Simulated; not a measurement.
**NiS2 (pentagonal sheet): band gap by G0W0 on PBE**

How far does one-shot GW move the PBE gap of NiS2 (pentagonal sheet)?

Main program and level: unnamed code; PBE, then G0W0 on it, plane waves, PAW.

In doubt: one-shot GW on d or f shells is unsure (step 3), so the values of those runs are not to be relied on.

## Step 1: The structure

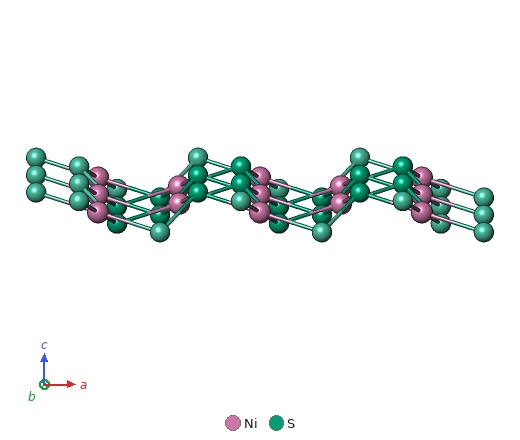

Start, viewed nearly edge on; nickel pink, sulfur teal. 2×2×1 cells are drawn. Some periodic images of atoms are drawn too.

The cell holds 6 atoms: 2 Ni and 4 S. Cell: a = 5.219 Å, b = 5.330 Å, c = 25.500 Å, α = 90.0°, β = 90.0°, γ = 90.0°. Vacuum lies along c.

The structure was relaxed with PBE. The runs that relaxed it are not among those shown. The default PAW set here is soft_2. Its files were made with PBE. The Coulomb interaction is cut off across the vacuum.

## Step 2: Bands along the symmetry lines

The cheap functional maps the bands first; the places of the edges decide which points the dearer methods must see.

This step: DFT, PBE, plane waves, PAW.

input.yaml

```yaml
crystal:
  lattice:
    - [5.2194619928, 0.0, 0.0]
    - [0.0, 5.3295523512, 0.0]
    - [0.0, 0.0, 25.5]
  atoms:
    - { symbol: Ni, position: [0.0, 0.0, 0.5] }
    - { symbol: Ni, position: [0.5, 0.5, 0.5] }
    - { symbol: S, position: [0.1173714194, 0.3756028485, 0.4774467022] }
    - { symbol: S, position: [0.8826285806, 0.6243971515, 0.5225532978] }
    - { symbol: S, position: [0.3826285806, 0.8756028485, 0.4774467022] }
    - { symbol: S, position: [0.6173714194, 0.1243971515, 0.5225532978] }
  periodic: [true, true, false]
kpoints:
  mp_grid: { grid: [4, 4, 1] }
  band_path:
    path: [[0, 0, 0], [0.5, 0, 0], [0.5, 0.5, 0], [0, 0.5, 0], [0, 0, 0]]
    npoints: 10
hamiltonian:
  xc: pbe
scf:
  occupations: { method: fermi_dirac, width: 0.02 }
  n_extra_bands: 6
output:
  eigenvalues: true
  write_density: true
  write_potential: true
  elf: true
  volumetric_format: npy
```

Run with:

```sh
$ dft run input.yaml --threads 8 --pin off --max-ram 17510MiB --backend cpu --events-out ev --progress --plain --runs-dir out
```

Numbers of over 12 decimals in the logs are rounded to 6 here.

What it wrote:

```text
scf.n_extra_bands = 6 over 30 filled bands (N_el = 60.0): the run solves 36 bands
Engine: dft, x86_64-unknown-linux-gnu
Pseudopotentials: kind: paw
Pseudopotential: Ni, paw, valence charge 18, recommended cutoff 420 eV (normal), Ni.paw
Pseudopotential: S, paw, valence charge 6, recommended cutoff 420 eV (normal), S.paw
Functional definition: PBE
  parameter kappa = 0.804
  parameter beta = 0.066725
  exchange = pbe_x(kappa = kappa, mu = beta*pi^2/3)
  correlation = pbe_c(beta = beta)
Crystal: 6 atoms, lattice volume = 709.344 Å³
Basis set: ecut = 420 eV, 13853 PW (Γ)
Bands: 36, of which v1, the nominal top of the filled ones, is band 30 counted from 1 (29 counted from 0)
Symmetry: 4 space group operations
Space group: P21/c (ITA 14), of the structure as read, at distance tolerance 8.9e-5 Å
k-points: 9 of 16
Non-local potential: Ni, projectors of the file, l = 0: 3, l = 1: 2, l = 2: 3, l = 3: 1
Non-local potential: S, projectors of the file, l = 0: 2, l = 1: 2, l = 2: 2
PAW form: soft (Blöchl's): semilocal exchange-correlation on the pseudo side does not see the compensation charge
PAW one-centre angular grid: Ni, 590 points (default); XC on 64 Gauss nodes
PAW one-centre angular grid: S, 110 points (default); XC on 64 Gauss nodes
Initial density: superposition of atomic densities (neutral atoms: chi_scale 0, normalization atom), corrected by the library's trained network
Initial wavefunctions: pseudopotential atomic-orbital guess
Functional: x = pbe(κ = 0.804, μ = 0.219515), c = pbe(β = 0.066725)
SCF iter   1: F=—  HF=-15289.252359 eV  |F-HF|=—  |Δ(HF+E_count)|=         —  Δρ=2.95e-3  dr2=2.14e-2  ethr=1.77e-3  ⟨swp⟩=16.4  Hψ=2356  notcnv=0
preconditioner: auto → Resta (q_TF=auto, 1.808 Å⁻¹)  ε∞=2.5  [insulator: Δε(μ)=0.886 eV  Ē_g=7.581 eV  σ=0.020 eV  W_gap=1.00  n_scr=78 (ndim 8)  ℏωp=9.2 eV  f_vac=0.809  D(μ)=0.00/eV (n_scr^D=0)  ε∞_Penn≈2.5  vacuum switching on, ρ_ref=4.2e-3 e/Å³]
SCF iter   2: F=—  HF=-15289.249771 eV  |F-HF|=—  |Δ(HF+E_count)|=   2.59e-3  Δρ=2.47e-3  dr2=2.28e-2  ethr=3.57e-5  ⟨swp⟩=3.9  Hψ=899  notcnv=0  defer=16
SCF iter   3: F=—  HF=-15289.256955 eV  |F-HF|=—  |Δ(HF+E_count)|=   7.18e-3  Δρ=4.03e-3  dr2=8.78e-2  ethr=3.57e-5  ⟨swp⟩=3.2  Hψ=657  notcnv=0  defer=16  recentre
SCF iter   4: F=—  HF=-15289.247286 eV  |F-HF|=—  |Δ(HF+E_count)|=   9.67e-3  Δρ=2.00e-4  dr2=1.95e-4  ethr=3.57e-5  ⟨swp⟩=3.6  Hψ=703  notcnv=0  defer=16
SCF iter   5: F=—  HF=-15289.247446 eV  |F-HF|=—  |Δ(HF+E_count)|=   1.60e-4  Δρ=1.50e-4  dr2=9.11e-5  ethr=3.24e-7  ⟨swp⟩=3.2  Hψ=743  notcnv=0  defer=16
SCF iter   6: F=—  HF=-15289.247485 eV  |F-HF|=—  |Δ(HF+E_count)|=   3.87e-5  Δρ=1.87e-5  dr2=1.86e-6  ethr=1.52e-7  ⟨swp⟩=2.8  Hψ=534  notcnv=0  defer=16
SCF iter   7: F=—  HF=-15289.247487 eV  |F-HF|=—  |Δ(HF+E_count)|=   1.99e-6  Δρ=5.32e-6  dr2=1.58e-7  ethr=3.10e-9  ⟨swp⟩=3.0  Hψ=693  notcnv=0  defer=16
SCF iter   8: F=-15289.247487 eV  HF=-15289.247487 eV  |F-HF|=9.38e-9  |Δ(HF+E_count)|=   1.72e-7  Δρ=2.32e-6  dr2=1.68e-8  ethr=1.67e-10  ⟨swp⟩=12.3  Hψ=1192  notcnv=0
SCF 1 converged in 8 iterations: F = -15289.247487 eV  dr2 = 1.68e-8
  greatest PAW one-centre occupation: 1.001 electrons in one spin orbital (limit 2), on the Ni atom at site 1 (counted from 0), in its partial waves of l = 1
NSCF: frozen V_eff on 41 k-points
WARN: The output density's exchange-correlation potential varies sharply where the density is thin. Do not read a vacuum level from v_tot or v_xc, or from such a field of the output density. On a cell that repeats whose density bears no net charge and no dipole along the vacuum's axis use v_es (v_loc + v_h of the components); under efield.dipole_correction with no amplitude use v_es + v_field, which holds any externa [...]
SCF converged after 8 iterations
Free energy (F): -15289.247487 eV
Harris-Foulkes:  -15289.247487 eV  (|F-HF|=9.38e-9)
Internal energy: -15289.247487 eV  (E = F + TS)
E sigma→0 (E₀):  -15289.247487 eV
Fermi energy:    -4.884059 eV
--- Per-component energies (eV) ---
  E_band       = -1697.520384
  E_kinetic    = 994.381242
  E_local      = -76550.878006  (includes V_loc(G=0)·N_el)
  E_nonlocal   = 1388.709717
  E_hartree    = 37056.903409
  E_xc         = -556.464477
  E_vxc        = -566.285904  (∫ρ·V_xc dr)
  E_paw        = -5664.269022  (= ΣΔE_a)
  E_vpaw       = -1077.238823  (= ΣTr[D̂ρ^β])
  E_aug_tail   = 0.001024  (compensation charges beyond the density's cutoff)
  E_ewald      = 28042.368627
  E_smearing   = -0.000000  (= −TS)
  E_closure    = -0.000000  (closes the sum)
  Σ components = -15289.247487   (vs F -15289.247487, Δ=0.00e0)
--- Band table (eV; the first three rows and the last of 9) ---
  k-point 0: bands = [... 26 lower, -6.1554, -5.8642, -5.7567, -5.2848, -4.0046, -3.1335, -2.7260, -2.5533, ... 2 higher]
  k-point 1: bands = [... 26 lower, -6.1585, -5.9126, -5.8049, -5.4060, -4.0981, -3.7400, -3.2140, -2.3699, ... 2 higher]
  k-point 2: bands = [... 26 lower, -6.0164, -6.0164, -5.6970, -5.6970, -4.0238, -4.0238, -3.1616, -3.1616, ... 2 higher]
  k-point 8: bands = [... 26 lower, -6.3202, -6.3202, -6.0404, -6.0404, -4.4709, -4.4709, -2.1981, -2.1981, ... 2 higher]
```

Wall time 5 s (8 threads of Intel Xeon 6975P-C (Granite Rapids), shared host); peak memory 1.6 GiB; 32 s of CPU time.

Reading the cycles: dr2 is the Hartree energy of the density residual (eV), the measure of convergence; HF is the Harris–Foulkes estimate of the energy, which meets the free energy F at convergence.

This step gave:

* filled bands: 30
* gap: 0.8139 eV
* valence top at: Γ
* conduction bottom at: S
* least direct gap: 1.214 eV
* cell height: 25.5 Å
* thickness between outer atoms: 1.150 Å
* ionisation potential (top face): 5.285 eV
* electron affinity (top face): 4.471 eV

The gap is indirect, with the least direct gap 0.40 eV higher.

The electronic bands at the labelled points (eV, zero at the top of the highest nominally filled band):

```csv
point,band 27,band 28,band 29,band 30,band 31,band 32,band 33,band 34
Γ,-0.87,-0.58,-0.47,0.00,1.28,2.15,2.56,2.73
X,-0.80,-0.80,-0.25,-0.25,1.30,1.30,2.51,2.51
S,-1.04,-1.04,-0.76,-0.76,0.81,0.81,3.09,3.09
Y,-0.73,-0.73,-0.41,-0.41,1.26,1.26,2.12,2.12
Γ,-0.87,-0.58,-0.47,0.00,1.28,2.15,2.56,2.73
```

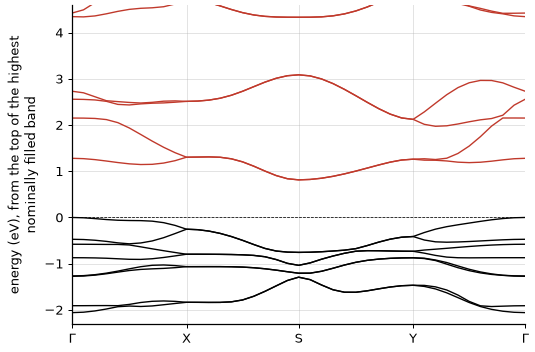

Electronic bands along the path; lines of filled and empty bands in two colours.

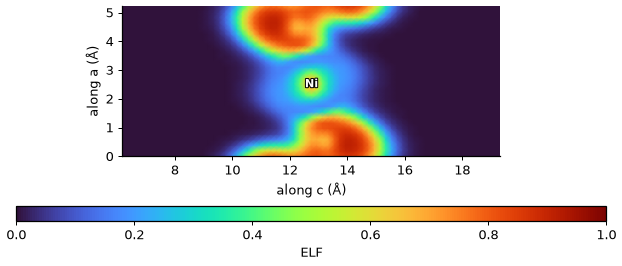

ELF in the ca plane at fractional y = 0.000, with atoms of Ni within 0.2 Å of it. It is the smooth field of the valence electrons, not physical close to the nuclei. The map starts off the cell's origin, so that atoms lie inside it. The far vacuum is left out of the map.

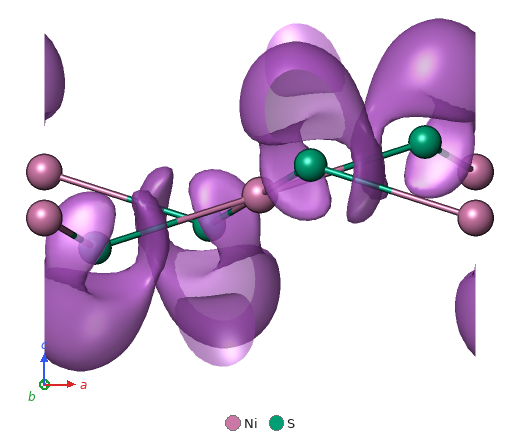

Surface of ELF = 0.85.

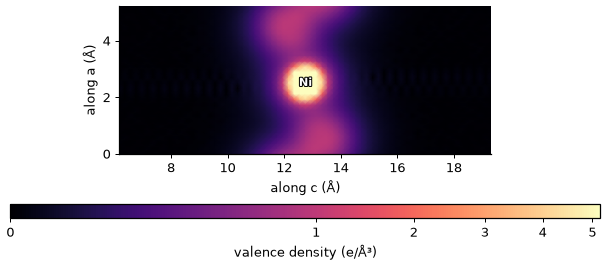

Valence density in the ca plane at fractional y = 0.000, with atoms of Ni within 0.2 Å of it. It is the smooth field of the valence electrons, not physical close to the nuclei. The map starts off the cell's origin, so that atoms lie inside it. The colour scale is stretched toward low values. The far vacuum is left out of the map.

## Step 3: G0W0 on the 4×4×1 mesh

Now the one-shot GW correction: screening in the RPA, then the self-energy of the levels asked for.

This step: G0W0 on PBE, plane waves, PAW.

input.yaml, the sections that differ from step 2:

```yaml
kpoints:
  mp_grid: { grid: [4, 4, 1] }
scf:
  occupations: { method: fixed }
  convergence: { dr2_threshold: 1.0e-10 }
gw:
  n_empty_bands: 844
  ecut_chi: 65.0
  qp_bands: [v2, c2]
  qp_kpoints: band_edges
  screening: { model: contour_deformation }
# crystal, hamiltonian: as in step 2
# output: removed
```

What it wrote:

```text
[...]
Crystal: 6 atoms, lattice volume = 709.344 Å³
Basis set: ecut = 420 eV, 13853 PW (Γ)
Bands: 36, of which v1, the nominal top of the filled ones, is band 30 counted from 1 (29 counted from 0)
Symmetry: 4 space group operations
[...]
k-points: 9 of 16
[...]
SCF iter   1: F=—  HF=-15289.251888 eV  |F-HF|=—  |Δ(HF+E_count)|=         —  Δρ=2.93e-3  dr2=2.09e-2  ethr=1.77e-3  ⟨swp⟩=7.7  Hψ=1592  notcnv=0  defer=36
[...]
SCF iter  11: F=-15289.247487 eV  HF=-15289.247487 eV  |F-HF|=2.18e-11  |Δ(HF+E_count)|=  4.73e-11  Δρ=3.19e-8  dr2=6.13e-12  ethr=1.00e-12  ⟨swp⟩=20.0  Hψ=1703  notcnv=0
SCF 1 converged in 11 iterations: F = -15289.247487 eV  dr2 = 6.13e-12
[...]
NSCF: frozen V_eff on 9 k-points
G₀W₀ screening: q 1/9
[... further progress lines ...]
SCF converged after 11 iterations
Free energy (F): -15289.247487 eV
[...]
Internal energy: -15289.247487 eV  (E = F + TS)
E sigma→0 (E₀):  -15289.247487 eV
Fermi energy:    -5.284783 eV
[...]
--- Band table (eV; the first three rows and the last of 9) ---
  k-point 0: bands = [... 26 lower, -6.1554, -5.8641, -5.7567, -5.2848, -4.0045, -3.1334, -2.7259, -2.5533, ... 2 higher]
  k-point 1: bands = [... 26 lower, -6.1584, -5.9126, -5.8048, -5.4059, -4.0980, -3.7400, -3.2140, -2.3699, ... 2 higher]
  k-point 2: bands = [... 26 lower, -6.0164, -6.0164, -5.6969, -5.6969, -4.0237, -4.0237, -3.1616, -3.1616, ... 2 higher]
  k-point 8: bands = [... 26 lower, -6.3202, -6.3202, -6.0403, -6.0403, -4.4709, -4.4709, -2.1981, -2.1981, ... 2 higher]
--- G₀W₀: contour deformation, 7 samples at zero and on the imaginary axis and 1 off it, 16 q-points, 844 empty bands' worth ---
  eigenvalues of the whole cell's RPA ε∞ on this k-mesh (on a slab, of 1 + 4πα/V) = 1.1134, 3.3831, 3.4507; static W/v taken at q = 0 is 0.526296
  gw.qp_kpoints: band_edges: 9 of 9 stored k-points solved, in 1 pass; an edge of the gap read off the rows below is read off those points alone
  `?` marks the rows in doubt; gw_qp.tsv's column doubts and the gw_qp event give each row's grounds
    ik  band        ε_KS         Σx   Σc(E_QP)       V_xc       Z   E_QP_lin       E_QP  E_QP is
     0    29     -5.7567   -38.2977     6.3488   -31.9133  0.5969    -5.7924    -5.7923  root ?
     0    30     -5.2848   -33.9057     5.6104   -28.1382  0.6146    -5.4434    -5.4419  root
     0    31     -4.0045   -24.5155    -1.9175   -27.2126  0.6326    -3.1732    -3.2248  root
     0    32     -3.1334   -10.1201    -4.0940   -14.9342  0.6683    -2.3726    -2.4133  root
     1    29     -5.8048   -37.2351     6.5059   -30.6481  0.5936    -5.8863    -5.8859  root ?
     1    30     -5.4059   -32.3130     5.3213   -26.8254  0.6169    -5.5741    -5.5723  root
     1    31     -4.0980   -23.4901    -2.2603   -26.5762  0.6412    -3.2157    -3.2721  root
     1    32     -3.7400   -17.8137    -2.8521   -21.4168  0.6604    -2.9428    -2.9889  root
     2    29     -5.6969   -31.4312     5.0132   -26.2708  0.6200    -5.8455    -5.8441  root
     2    30     -5.6969   -31.4312     5.0132   -26.2708  0.6200    -5.8455    -5.8441  root
     2    31     -4.0237   -20.3896    -2.9765   -24.2150  0.6500    -3.1120    -3.1748  root
     2    32     -4.0237   -20.3896    -2.9765   -24.2150  0.6500    -3.1120    -3.1748  root
     3    29     -5.8548   -36.2102     6.0792   -30.0739  0.5965    -5.9121    -5.9119  root ?
     3    30     -5.3507   -31.4955     5.0976   -26.2225  0.6217    -5.5281    -5.5261  root
     3    31     -4.1242   -22.0522    -2.3405   -25.1955  0.6459    -3.2691    -3.3213  root
     3    32     -3.3482   -16.3048    -3.3707   -20.4334  0.6476    -2.5352    -2.5904  root
     4    29     -5.8999   -38.7048     7.5610   -31.0144  0.5747    -6.0306    -6.0292  root ?
     4    30     -5.5576   -31.3261     5.1497   -26.0047  0.6169    -5.7313    -5.7293  root
     4    31     -4.0420   -22.0063    -2.7013   -25.5578  0.6427    -3.1291    -3.1919  root
     4    32     -3.8877   -19.8656    -2.7267   -23.3887  0.6543    -3.0360    -3.0913  root
     5    29     -5.9591   -36.3975     6.6020   -29.6931  0.5855    -6.0624    -6.0615  root ?
     5    30     -5.9591   -36.3975     6.6020   -29.6931  0.5855    -6.0624    -6.0615  root ?
     5    31     -4.2807   -22.4257    -2.4884   -25.7927  0.6512    -3.3450    -3.4021  root
     5    32     -4.2807   -22.4257    -2.4884   -25.7927  0.6512    -3.3450    -3.4021  root
     6    29     -5.5387   -32.7308     5.2811   -27.3088  0.6194    -5.6809    -5.6796  root
     6    30     -5.5387   -32.7308     5.2811   -27.3088  0.6194    -5.6809    -5.6796  root
     6    31     -3.9805   -19.2317    -2.9676   -23.0315  0.6528    -3.0918    -3.1483  root
     6    32     -3.9805   -19.2317    -2.9676   -23.0315  0.6528    -3.0918    -3.1483  root
     7    29     -5.7797   -32.7725     5.4909   -27.1437  0.6096    -5.9190    -5.9176  root
     7    30     -5.7797   -32.7725     5.4909   -27.1437  0.6096    -5.9190    -5.9176  root
     7    31     -4.0814   -22.2271    -2.8492   -25.9740  0.6443    -3.1125    -3.1836  root
     7    32     -4.0814   -22.2271    -2.8492   -25.9740  0.6443    -3.1125    -3.1836  root
     8    29     -6.0403   -39.3230     7.7345   -31.4926  0.5627    -6.1369    -6.1362  root ?
     8    30     -6.0403   -39.3230     7.7345   -31.4926  0.5627    -6.1369    -6.1362  root ?
     8    31     -4.4709   -26.1091    -2.0091   -29.0753  0.6431    -3.4536    -3.5138  root
     8    32     -4.4709   -26.1091    -2.0091   -29.0753  0.6431    -3.4536    -3.5138  root
```

Wall time 4.3 min (8 threads); peak memory 13 GiB; 29 min of CPU time.

Numbers from this step:

| Quantity | Value |
| --- | --- |
| bands summed | 874 |
| plane waves in the screening matrix | 853 |
| q-points in the mesh | 16 |
| G0W0 gap on the mesh | 1.928 eV |
| k of the valence top | 0, 0, 0 |
| k of the conduction bottom | -0.5, -0.5, 0 |
| starting gap on the mesh | 0.8139 eV |
| Z at the valence top | 0.6146 |
| Z at the conduction bottom | 0.6431 |
| least direct G0W0 gap on the computed points | 2.205 eV |

The gap on the mesh goes from 0.81 eV to 1.93 eV, a correction of +1.11 eV. Between the two edge states, bare exchange in place of the xc potential would open the gap by 8.73 eV, and correlation takes back 7.62 eV.

[end of part 1 of 2]

[Paths, hosts, dates, memory and timing lines, banners, echoed tables and standing remarks are left out of the program output.]

[Logs are printed without paths, hosts, clocks, repeated set-up lines and the standing remarks that a program may print on its own settings, such as how far it seeks lower states.]

[Runs of the session that timed out or met a known fault of the program may be left out.]

[Cells called generated may have been cut or substituted from an entry of the Crystallography Open Database or the Materials Project.]

[Hosts, paths, dates, database ids (printed as entryN), source tags and the programs' standing remarks are cut or masked in the printed files.]
